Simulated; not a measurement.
**BH3SSeSi: vertical energies of changing the electron count in Python**

What does it cost to change the electron count of BH3SSeSi? Aim: vertical energies of changing the electron count, for BH3SSeSi, run from a script.

All numbers are computed with an electronic-structure code, driven from Python. Level of theory: r2SCAN0/def2-SVPD.

## Step 1: The structure

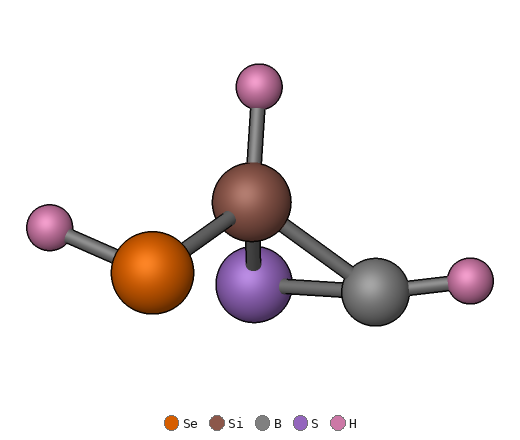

The structure that the script starts from, seen from a chosen angle (selenium orange, silicon brown, boron grey, sulfur purple, hydrogen pink).

The script holds or builds the structure itself.

## Step 2: Script

Contents of ip_bh3ssesi.py:

```python
from dataclasses import dataclass

import dft as az


@dataclass
class RunConfig:
    basis_set: str = "def2-SVPD"
    functional: str = "r2scan0"


settings = RunConfig()


def single_point(molecule, charge=0, unpaired=0):
    calc = (
        molecule.calculation()
        .basis(gaussian=settings.basis_set)
        .functional(settings.functional)
    )
    if charge:
        calc = calc.charge(charge)
    if unpaired:
        calc = calc.spin("collinear", total=unpaired)
    return calc.run().report["free_energy_ev"]

system = (
    az.Crystal.molecule()
    .atom("Se", (-1.3644, 1.3383, -0.9789))
    .atom("Si", (0.3497, 0.2217, -0.1329))
    .atom("B", (-0.1746, -0.908, 1.4273))
    .atom("S", (0.1931, -1.7419, -0.3185))
    .atom("H", (-0.8221, 1.2493, -2.4217))
    .atom("H", (1.7375, 0.7292, -0.2177))
    .atom("H", (0.1421, -0.9567, 2.5967))
)

parent = single_point(system, 0, 0)
cation = single_point(system, 1, 1)
print(f"E(N)   = {parent:.5f} eV")
print(f"E(N-1) = {cation:.5f} eV  (1 unpaired)")
print(f"vertical ionisation energy {cation - parent:.3f} eV")
```

## Step 3: Running it

On the command line:

```console
python ip_bh3ssesi.py
```

The log of the run:

```text
E(N)   = -84770.79217 eV
E(N-1) = -84761.88639 eV  (1 unpaired)
vertical ionisation energy 8.906 eV
```

Wall time 90 s (1 thread of Arm Neoverse V2, shared host); peak memory 0.61 GiB.

## Step 4: The runs side by side

One row for each of the 2 runs:

```csv
run,system,unpaired or total moment,energy (eV),<S²>,SCF cycles,CPU time (s)
1,BH3SSeSi,not set,-84770.7922,0.00,17,13
2,"BH3SSeSi, charge +1",1,-84761.8864,0.76,63,76
```

Totals carry meaning only in balanced differences at one level of theory.

## Step 5: Outcome

| quantity | value |
| --- | --- |
| vertical ionisation energy | 8.906 eV |
| runs compared | 2 |

The ionisation energy is a difference of two total energies at the neutral geometry. At this unrelaxed geometry removing an electron costs 8.91 eV. The geometry is a force-field or estimated start, not a minimum of this method, and the basis set is short of its limit. All parts are taken at fixed geometry, without zero-point energy. At an unrelaxed start these energies can be a whole eV from those at the minimum, and a small affinity can change sign.
